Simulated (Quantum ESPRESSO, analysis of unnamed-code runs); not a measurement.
**GaN (F-43m):H_i (+1), modes by finite differences (Quantum ESPRESSO)**

Aim: the highest vibrational modes at H_i in GaN (F-43m), charge +1, from forces under small displacements. Model: a cell of 54 host atoms with 1 H put in.

Calculated with Quantum ESPRESSO 7.5; Quantum ESPRESSO plane-wave DFT, PBE, GBRV 1.5 PBE potentials; relaxation and finite-displacement force constants of a defect supercell.

### 1. The structure

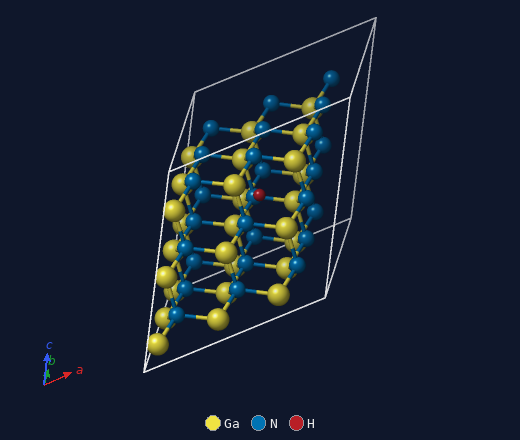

The cell as given, slightly off an axis (gallium yellow, nitrogen blue, hydrogen red).

The cell holds 55 atoms: 27 Ga, 27 N and 1 H. Its edges and angles: a = 9.640 Å, b = 9.640 Å, c = 9.640 Å, α = 60.0°, β = 60.0°, γ = 60.0°. It derives from GaN. Nearest the centre at fractional (0.461, 0.284, 0.461): H55 at 0.03 Å, N28 at 1.03 Å, Ga27 at 1.88 Å, Ga29 at 1.89 Å, Ga45 at 1.90 Å, N22 at 2.46 Å, N40 at 2.46 Å, N24 at 2.46 Å. The cell carries charge +1.

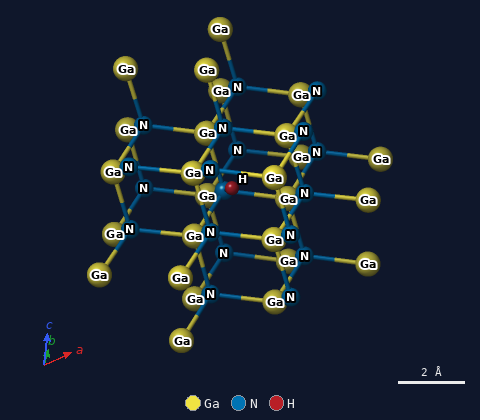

The atoms within 5 Å of the centre.

The host's cell was relaxed beforehand at this level; the supercell's shortest repeat is 9.6 Å, and it is sampled at the zone centre.

### 2. Relaxation

Harmonic modes want a structure without forces; the start is slightly displaced and has no symmetry.

Contents of pw.in:

```
&CONTROL
  calculation = 'relax'
  prefix = 'pwscf'
  outdir = './tmp'
  pseudo_dir = './pseudo'
  tprnfor = .true.
  disk_io = 'low'
  nstep = 90
  forc_conv_thr = 0.00047
  etot_conv_thr = 0.0001
/
&SYSTEM
  ibrav = 0
  nat = 55
  ntyp = 3
  ecutwfc = 45
  ecutrho = 360
  nbnd = 332
  occupations = 'smearing'
  smearing = 'fd'
  degauss = 0.00073499
  tot_charge = 1
  nosym = .true.
/
&ELECTRONS
  conv_thr = 6d-08
  electron_maxstep = 100
  mixing_beta = 0.5
/
&IONS
  ion_dynamics = 'bfgs'
/
ATOMIC_SPECIES
Ga    69.7230 ga_pbe_v1.4.uspp.F.UPF
N     14.0070 n_pbe_v1.2.uspp.F.UPF
H      1.0080 h_pbe_v1.4.uspp.F.UPF
CELL_PARAMETERS angstrom
   0.0000000000    6.8164852138    6.8164852138
   6.8164852138    0.0000000000    6.8164852138
   6.8164852138    6.8164852138    0.0000000000
ATOMIC_POSITIONS angstrom
Ga     0.0000184523    0.0044811831   -0.0041120678
N      1.1227219914    1.1292608072    1.1212061706
Ga     2.2730638920    2.2922649666   -0.0073830978
N      3.3989354834    3.4155902376    1.1414341741
Ga     4.5459046896    4.5303664552   -0.0004387773
N      5.6908338927    5.6602411266    1.1292166325
Ga     2.2436433968   -0.0193430661    2.2445357124
N      3.4047162399    1.1170691717    3.4123115723
Ga     4.5466747421    2.2693577738    2.2344103423
N      5.6723239514    3.4075150927    3.4099422417
Ga     6.7935331773    4.5371571767    2.2574839518
N      7.9404335241    5.6963178242    3.3961295868
Ga     4.5438356503    0.0132658480    4.5355694694
N      5.6787288156    1.1377378311    5.6813610714
Ga     6.7981093764    2.2733038414    4.5647058272
N      7.9293589126    3.4211333472    5.6821946552
Ga     9.0790248958    4.5743297240    4.5557573715
N     10.2067384871    5.6815220882    5.6890546886
Ga    -0.0028317319    2.2824053919    2.2711639781
N      1.1460895824    3.4298204458    3.3981076731
Ga     2.2752088171    4.5373738622    2.2740707641
N      3.3904346890    5.6717148209    3.4052996673
Ga     4.5578049339    6.8336635439    2.2523088210
N      5.6684847093    7.9622696341    3.3783563101
Ga     2.2652141899    2.2707024340    4.5631787005
N      3.4185836654    3.4033344056    5.6748757064
Ga     4.5405705448    4.5671764168    4.5379031017
N      5.6758491390    5.6856931808    5.6785927881
Ga     6.8135259503    6.7997742066    4.5441506538
N      7.9459123644    7.9700579994    5.6902006723
Ga     4.5439613216    2.2821874533    6.8113871705
N      5.6961862402    3.4081616135    7.9613168180
Ga     6.7971218151    4.5495236766    6.7911621520
N      7.9220361486    5.6758371916    7.9390671686
Ga     9.0911077436    6.8501565632    6.8040093660
N     10.2153686668    7.9556471419    7.9599612821
Ga    -0.0026460910    4.5412345209    4.5548604202
N      1.1438794835    5.6648992073    5.6792166250
Ga     2.2726910407    6.8006679444    4.5482210624
N      3.3953732597    7.9671470833    5.6832955335
Ga     4.5456630731    9.0797815264    4.5425443285
N      5.6504381504   10.2077567086    5.6858469418
Ga     2.2402332323    4.5570226037    6.7902937666
N      3.4195936844    5.6677218893    7.9642509490
Ga     4.5462877440    6.7934326897    6.8352224450
N      5.7020299521    7.9515790091    7.9484573386
Ga     6.8140872093    9.0740196668    6.8329640152
N      7.9444227037   10.2239599645    7.9406666367
Ga     4.5349323793    4.5251575986    9.1075029914
N      5.6780930312    5.6948931691   10.2249276896
Ga     6.8060691608    6.8115849349    9.0802434859
N      7.9526854692    7.9469370801   10.2202289949
Ga     9.0679683314    9.0765442628    9.1134578149
N     10.2146593224   10.2089164138   10.2297877156
H      5.1007334148    6.2593762654    5.0764965041
K_POINTS gamma
```

Launch:

```bash
OMP_NUM_THREADS=1 mpirun -n 4 pw.x -in pw.in > pw.out
```

The program printed:

```text
[shortened: banners, details of potentials and solvers, and blank lines are left out]
     gamma-point specific algorithms are used
     one sub-group per band group will be used
     scalapack distributed-memory algorithm (size of sub-group:  2*  2 procs)
     bravais-lattice index     =            0
     lattice parameter (alat)  =      18.2169  a.u.
     unit-cell volume          =    4274.7241 (a.u.)^3
     number of atoms/cell      =           55
     number of atomic types    =            3
     number of electrons       =       648.00
     number of Kohn-Sham states=          332
     kinetic-energy cutoff     =      45.0000  Ry
     charge density cutoff     =     360.0000  Ry
     scf convergence threshold =      6.0E-08
     mixing beta               =       0.5000
     number of iterations used =            8  plain     mixing
     energy convergence thresh.=      1.0E-04
     force convergence thresh. =      4.7E-04
     Exchange-correlation=  SLA  PW   PBX  PBC
                           (   1   4   3   4   0   0   0)
     nstep                     =           90
     crystal axes: (cart. coord. in units of alat)
               a(1) = (   0.000000   0.707107   0.707107 )
               a(2) = (   0.707107   0.000000   0.707107 )
               a(3) = (   0.707107   0.707107   0.000000 )
     PseudoPot. # 1 for Ga read from file:
     ga_pbe_v1.4.uspp.F.UPF
     Pseudo is Ultrasoft + core correction, Zval = 19.0
[...]
PseudoPot. # 2 for N  read from file:
     n_pbe_v1.2.uspp.F.UPF
     Pseudo is Ultrasoft + core correction, Zval =  5.0
     PseudoPot. # 3 for H  read from file:
     h_pbe_v1.4.uspp.F.UPF
     Pseudo is Ultrasoft, Zval =  1.0
     atomic species   valence    mass     pseudopotential
     Ga               19.00    69.72300     Ga( 1.00)
     N                 5.00    14.00700     N ( 1.00)
     H                 1.00     1.00800     H ( 1.00)
     No symmetry found
     site n.     atom                  positions (alat units)
         1        Ga     tau(   1) = (   0.0000019   0.0004649  -0.0004266  )
         2        N      tau(   2) = (   0.1164653   0.1171437   0.1163081  )
         3        Ga     tau(   3) = (   0.2357958   0.2377877  -0.0007659  )
         4        N      tau(   4) = (   0.3525879   0.3543156   0.1184065  )
[...]
number of k points=     1  Fermi-Dirac smearing, width (Ry)=  0.0007
                       cart. coord. in units 2pi/alat
        k(    1) = (   0.0000000   0.0000000   0.0000000), wk =   2.0000000
     Dense  grid:   246405 G-vectors     FFT dimensions: ( 120, 120, 120)
     Smooth grid:    87056 G-vectors     FFT dimensions: (  80,  80,  80)
     starting charge     621.9997, renormalised to     648.0000
     Self-consistent Calculation
     iteration #  1     ecut=    45.00 Ry     beta= 0.50
     total energy              =  -11705.55538321 Ry
     estimated scf accuracy    <     125.82121518 Ry
     iteration #  2     ecut=    45.00 Ry     beta= 0.50
     total energy              =  -11757.20581109 Ry
     estimated scf accuracy    <      31.83625382 Ry
     iteration #  3     ecut=    45.00 Ry     beta= 0.50
     total energy              =  -11760.85703148 Ry
     estimated scf accuracy    <       1.66648208 Ry
[...]
c_bands:  2 eigenvalues not converged
[...]
estimated scf accuracy    <       0.00000226 Ry
[... 144 further cycles ...]
     iteration #  5     ecut=    45.00 Ry     beta= 0.50
     total energy              =  -11761.20284757 Ry
     estimated scf accuracy    <       0.00000002 Ry
     iteration #  6     ecut=    45.00 Ry     beta= 0.50
     total energy              =  -11761.20284757 Ry
     estimated scf accuracy    <          2.1E-09 Ry
     iteration #  7     ecut=    45.00 Ry     beta= 0.50
     End of self-consistent calculation
          k = 0.0000 0.0000 0.0000 ( 11038 PWs)   bands (ev):
   -83.1098 -82.9147 -82.9146 -82.4546 -82.4540 -82.4539 -82.3977 -82.3971
   -82.3970 -82.3825 -82.3820 -82.3819 -82.2842 -82.2841 -82.2840 -82.2664
   -82.2662 -82.2661 -82.2646 -82.2645 -82.2644 -82.2339 -82.2337 -82.2332
   -82.2331 -82.2330 -82.2327 -82.2236 -82.2235 -82.2229 -82.2228 -82.2227
[...]
the Fermi energy is    11.8336 ev
!    total energy              =  -11761.20284757 Ry
     estimated scf accuracy    <          2.5E-10 Ry
     smearing contrib. (-TS)   =      -0.00000000 Ry
     internal energy E=F+TS    =  -11761.20284757 Ry
     The total energy is F=E-TS. E is the sum of the following terms:
     one-electron contribution =   -9194.42985639 Ry
     hartree contribution      =    4935.42680041 Ry
     xc contribution           =   -1459.90599346 Ry
     ewald contribution        =   -6042.29379813 Ry
     convergence has been achieved in   7 iterations
     Forces acting on atoms (cartesian axes, Ry/au):
     atom    1 type  1   force =    -0.00001563    0.00015931   -0.00007026
     atom    2 type  2   force =    -0.00000029   -0.00053729    0.00003810
     atom    3 type  1   force =    -0.00006243    0.00028060    0.00009631
     atom    4 type  2   force =     0.00036173   -0.00006422   -0.00004565
[...]
Total force =     0.002822     Total SCF correction =     0.000133
     Energy error            =      1.7E-05 Ry
     Gradient error          =      7.7E-04 Ry/Bohr
     number of scf cycles    =  21
     number of bfgs steps    =  20
     energy             old  =  -11761.2028303416 Ry
     energy             new  =  -11761.2028475717 Ry
     CASE: energy            _new < energy            _old
     new trust radius        =       0.0047709812 bohr
     new conv_thr            =       0.0000000006 Ry
ATOMIC_POSITIONS (angstrom)
Ga               0.0007656245       -0.0122488357        0.0042878564
N                1.1311865718        1.1381876331        1.1346162026
Ga               2.2705550600        2.2679652386        0.0038852123
N                3.4004951752        3.4075298566        1.1346157754
[...]
Self-consistent Calculation
     iteration #  1     ecut=    45.00 Ry     beta= 0.50
     total energy              =  -11761.20285498 Ry
     estimated scf accuracy    <       0.00001414 Ry
     iteration #  2     ecut=    45.00 Ry     beta= 0.50
     total energy              =  -11761.20285697 Ry
     estimated scf accuracy    <       0.00000186 Ry
     iteration #  3     ecut=    45.00 Ry     beta= 0.50
     total energy              =  -11761.20285734 Ry
     estimated scf accuracy    <       0.00000046 Ry
[...]
estimated scf accuracy    <       0.00000004 Ry
     iteration #  5     ecut=    45.00 Ry     beta= 0.50
     total energy              =  -11761.20285743 Ry
     estimated scf accuracy    <          6.7E-09 Ry
     iteration #  6     ecut=    45.00 Ry     beta= 0.50
     total energy              =  -11761.20285743 Ry
     estimated scf accuracy    <          8.6E-10 Ry
     iteration #  7     ecut=    45.00 Ry     beta= 0.50
     End of self-consistent calculation
          k = 0.0000 0.0000 0.0000 ( 11038 PWs)   bands (ev):
   -83.1121 -82.9162 -82.9161 -82.4538 -82.4532 -82.4529 -82.3970 -82.3964
   -82.3961 -82.3821 -82.3815 -82.3813 -82.2843 -82.2842 -82.2842 -82.2663
   -82.2662 -82.2660 -82.2648 -82.2647 -82.2645 -82.2336 -82.2334 -82.2332
   -82.2332 -82.2330 -82.2329 -82.2232 -82.2231 -82.2229 -82.2228 -82.2227
[...]
the Fermi energy is    11.8338 ev
!    total energy              =  -11761.20285743 Ry
     estimated scf accuracy    <          8.8E-11 Ry
     smearing contrib. (-TS)   =      -0.00000000 Ry
     internal energy E=F+TS    =  -11761.20285743 Ry
     The total energy is F=E-TS. E is the sum of the following terms:
     one-electron contribution =   -9194.54226445 Ry
     hartree contribution      =    4935.48301509 Ry
     xc contribution           =   -1459.90686770 Ry
     ewald contribution        =   -6042.23674038 Ry
     convergence has been achieved in   7 iterations
     Forces acting on atoms (cartesian axes, Ry/au):
     atom    1 type  1   force =    -0.00007693    0.00007754   -0.00011236
     atom    2 type  2   force =     0.00008428   -0.00028825    0.00008737
     atom    3 type  1   force =    -0.00011568    0.00022234    0.00025732
     atom    4 type  2   force =     0.00018740   -0.00010473    0.00009846
[...]
Total force =     0.001944     Total SCF correction =     0.000094
     Energy error            =      9.9E-06 Ry
     Gradient error          =      4.4E-04 Ry/Bohr
     bfgs converged in  22 scf cycles and  21 bfgs steps
     (criteria: energy <  1.0E-04 Ry, force <  4.7E-04 Ry/Bohr)
     End of BFGS Geometry Optimization
     Final energy             =  -11761.2028574325 Ry
Begin final coordinates
ATOMIC_POSITIONS (angstrom)
Ga               0.0007656245       -0.0122488357        0.0042878564
N                1.1311865718        1.1381876331        1.1346162026
Ga               2.2705550600        2.2679652386        0.0038852123
N                3.4004951752        3.4075298566        1.1346157754
[...]
End final coordinates
   JOB DONE.
```

The job ended after 12 min (4 MPI ranks of Arm Neoverse V2, shared host; peak memory 1.4 GiB; 49 min of CPU time).

Relaxation path:

```csv
step,energy less that of the first step (eV)
0,0.0000
1,-1.0460
2,-1.3261
3,-1.3841
4,-1.4183
5,-1.4418
6,-1.4602
7,-1.4784
8,-1.4915
9,-1.4992
10,-1.5034
11,-1.5067
12,-1.5102
13,-1.5132
14,-1.5153
15,-1.5162
16,-1.5166
17,-1.5169
18,-1.5172
19,-1.5174
20,-1.5177
21,-1.5178
```

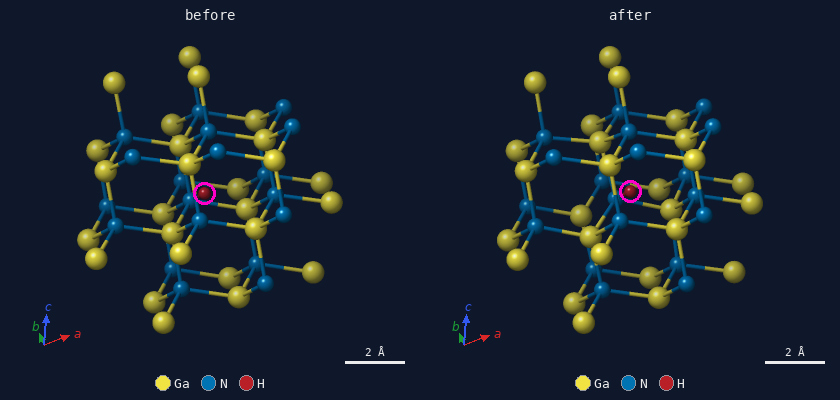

Before and after: the atoms that start within 5 Å of the centre. H55, which moves most, is ringed if it is among them.

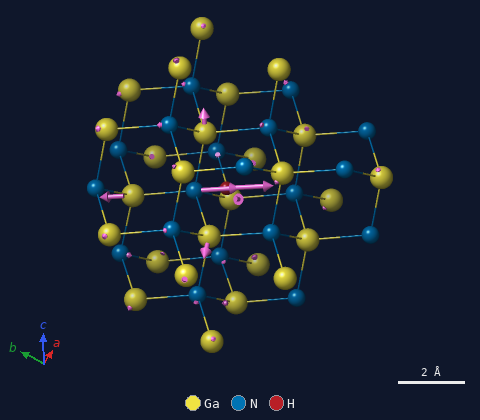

Displacements in the relaxation near the centre, exaggerated; the longest in the cell stands for 0.34 Å.

The atoms that moved most (Å):

| atom | dx | dy | dz | length |
| --- | --- | --- | --- | --- |
| H55 | -0.209 | 0.204 | -0.182 | 0.344 |
| N28 | -0.188 | 0.182 | -0.188 | 0.322 |
| Ga33 | 0.120 | -0.112 | 0.129 | 0.209 |
| Ga27 | -0.055 | -0.130 | -0.049 | 0.150 |
| Ga29 | 0.105 | 0.070 | -0.055 | 0.138 |
| Ga45 | -0.061 | 0.077 | 0.086 | 0.130 |
| Ga43 | 0.028 | -0.023 | 0.034 | 0.050 |
| Ga7 | 0.027 | 0.022 | 0.029 | 0.045 |

From the first step to the last the energy fell by 1.518 eV, and the largest move was 0.34 Å (H55).

### 3. Displaced atoms

Forces at +u and −u give one row of force constants by a central difference; the threshold is tighter, since small differences of forces are read.

5 atoms, the light atom and those nearest to it (Ga27, N28, Ga29, Ga45 and H55) are moved by ±0.015 Å along x, y and z, one at a time: 30 runs. The first:

Contents of pw.in:

```
&CONTROL
  calculation = 'scf'
  prefix = 'pwscf'
  outdir = './tmp'
  pseudo_dir = './pseudo'
  tprnfor = .true.
  disk_io = 'low'
/
&SYSTEM
  ibrav = 0
  nat = 55
  ntyp = 3
  ecutwfc = 45
  ecutrho = 360
  nbnd = 332
  occupations = 'smearing'
  smearing = 'fd'
  degauss = 0.00073499
  tot_charge = 1
  nosym = .true.
/
&ELECTRONS
  conv_thr = 1d-09
  electron_maxstep = 100
  mixing_beta = 0.5
  startingpot = 'file'
  startingwfc = 'file'
/
ATOMIC_SPECIES
Ga    69.7230 ga_pbe_v1.4.uspp.F.UPF
N     14.0070 n_pbe_v1.2.uspp.F.UPF
H      1.0080 h_pbe_v1.4.uspp.F.UPF
CELL_PARAMETERS angstrom
   0.0000000000    6.8164852138    6.8164852138
   6.8164852138    0.0000000000    6.8164852138
   6.8164852138    6.8164852138    0.0000000000
ATOMIC_POSITIONS angstrom
Ga     0.0007656245   -0.0122488357    0.0042878564
N      1.1311865717    1.1381876331    1.1346162026
[... 21 atom lines left out ...]
N      5.6913049417    7.9582974030    3.4002453818
[... 2 atom lines left out ...]
Ga     4.5005219505    4.4369014566    4.4891336810
N      5.4877275987    5.8677001030    5.4907641742
Ga     6.9184030281    6.8697930389    4.4890909975
[... 15 atom lines left out ...]
Ga     4.4857621522    6.8700116406    6.9213061089
[... 9 atom lines left out ...]
H      4.8912770648    6.4631067599    4.8944195878
K_POINTS gamma
```

The program printed:

```text
[shortened: banners, details of potentials and solvers, and blank lines are left out]
[banner, memory and clock lines left out]
     gamma-point specific algorithms are used
     one sub-group per band group will be used
     bravais-lattice index     =            0
     lattice parameter (alat)  =      18.2169  a.u.
     unit-cell volume          =    4274.7241 (a.u.)^3
     number of atoms/cell      =           55
     number of atomic types    =            3
     number of electrons       =       648.00
     number of Kohn-Sham states=          332
     kinetic-energy cutoff     =      45.0000  Ry
     charge density cutoff     =     360.0000  Ry
     scf convergence threshold =      1.0E-09
     mixing beta               =       0.5000
     number of iterations used =            8  plain     mixing
     Exchange-correlation=  SLA  PW   PBX  PBC
                           (   1   4   3   4   0   0   0)
     crystal axes: (cart. coord. in units of alat)
[...]
The initial density is read from file :
     ./tmp/pwscf.save/charge-density
     Self-consistent Calculation
     iteration #  1     ecut=    45.00 Ry     beta= 0.50
     total energy              =  -11761.18809468 Ry
     estimated scf accuracy    <       0.41369154 Ry
     iteration #  2     ecut=    45.00 Ry     beta= 0.50
[...]
total energy              =  -11761.20271586 Ry
     estimated scf accuracy    <          1.3E-09 Ry
     iteration # 12     ecut=    45.00 Ry     beta= 0.50
[...]
k = 0.0000 0.0000 0.0000 ( 11038 PWs)   bands (ev):
   -83.1161 -82.9198 -82.9197 -82.4601 -82.4579 -82.4529 -82.4027 -82.4008
[...]
the Fermi energy is    11.8339 ev
!    total energy              =  -11761.20271586 Ry
     estimated scf accuracy    <          1.4E-10 Ry
[...]
convergence has been achieved in  12 iterations
     Forces acting on atoms (cartesian axes, Ry/au):
     atom    1 type  1   force =     0.00004923   -0.00004609   -0.00023436
[...]
Total force =     0.012104     Total SCF correction =     0.000077
```

Elapsed: 51 s, on 4 MPI ranks; peak memory 0.95 GiB.

Force on H55 when it is itself moved (eV/Å):

```
move       Fx       Fy       Fz
  −x   0.2273  -0.1707   0.1729
  +x  -0.2330   0.1888  -0.1872
  −y  -0.1861   0.2352  -0.1868
  +y   0.1734  -0.2241   0.1726
  −z   0.1737  -0.1706   0.2265
  +z  -0.1864   0.1888  -0.2337
```

The 30 runs took 22 min together.

### 4. The modes

The force constants among the moved atoms are symmetrised, corrected on the diagonal by the sum over all atoms, weighted by the masses and diagonalised.

Frequencies (cm⁻¹): 187, 187, 246, 247, 248, 266, 269, 281, 281, 332, 510, 511, 959, 960, 3363.

The highest, neighbours within 1.3 cm⁻¹ together:

```
mode (cm⁻¹)  modes     mostly on  share
       3363      1           H55   0.94
        960      2           H55   0.98
        511      2           N28   0.94
        332      1  N28 and 3 Ga   0.97
        281      2    3 Ga atoms   0.99
        269      1    3 Ga atoms   1.00
        266      1    3 Ga atoms   0.64
        248      2    3 Ga atoms   0.99
```

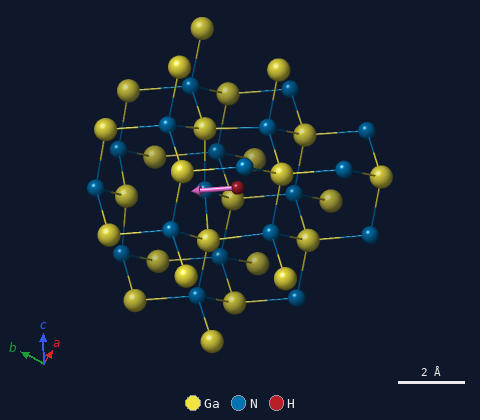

Displacements in the mode at 3363 cm⁻¹; arrows are exaggerated.

With one mass changed (modes that lie mostly on that atom and can be followed):

```csv
atom,new mass (u),mode (cm⁻¹),with the new mass (cm⁻¹),old over new
H55,2.014,3363,2452,1.371
H55,2.014,960,687,1.397
H55,2.014,959,686,1.397
```

### 5. Results

- atoms displaced: 5
- highest modes: 3363, 960 (2 modes), 511 (2 modes), 332 cm⁻¹
- highest mode lies on: H55, share 0.94

**Reading.** The highest mode lies at 3363 cm⁻¹, with a share of 0.94 on H55. In the relaxed cell the nearest neighbours of H55 are N28 at 1.03 Å, Ga27 at 2.11 Å and Ga45 at 2.11 Å. A mass of 2.01 u on H55 moves the 3363 cm⁻¹ mode to 2452 cm⁻¹, a ratio of 1.371 against 1.414 for the atom alone on a fixed wall. The host's spectrum isn't part of this session; modes inside it are discrete here only because the other atoms are held. The runs told in this session's steps took 34 min of wall time together, on 4 MPI ranks. Limits: harmonic modes at zero temperature, one cell at the zone centre, and PBE's own bond lengths, which move frequencies by a few per cent; hydrogen in a bridge or a short hydrogen bond is strongly anharmonic, and modes on the outer displaced atoms depend on the cut.

[Logs are printed without paths, hosts, clocks, repeated set-up lines and the standing remarks that a program may print on its own settings, such as how far it seeks lower states.]

[Hosts, paths, dates, database ids (printed as entryN), source tags and the programs' standing remarks are cut or masked in the printed files.]
